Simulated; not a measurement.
# PtGe seen along its three axes

PtGe (space group P6₃mc, No. 186); a = 3.558 Å and c = 7.271 Å. The picture shows the structure after relaxing cell and atoms with LDA.

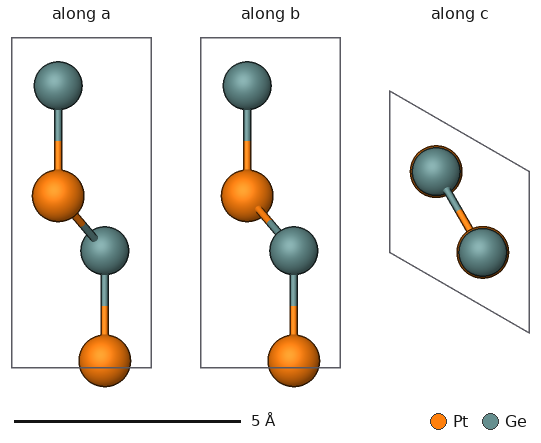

Down c the outline of the cell is a rhombus with angles of 60° and 120°, 3.56 Å on a side. The other two views show the cell's height c = 7.27 Å.

Atoms that lie behind one another merge in such a view: the 4 balls drawn show at 4 places down a, 4 places down b and 2 places down c.

The structure was constructed for the calculation and doesn't come from an experiment.

The run (cell relaxation, LDA, GePt, 4 atoms, k-mesh 15×15×6, cutoff 420 eV) took 65 s on 2 threads of Arm Neoverse V1, shared host.
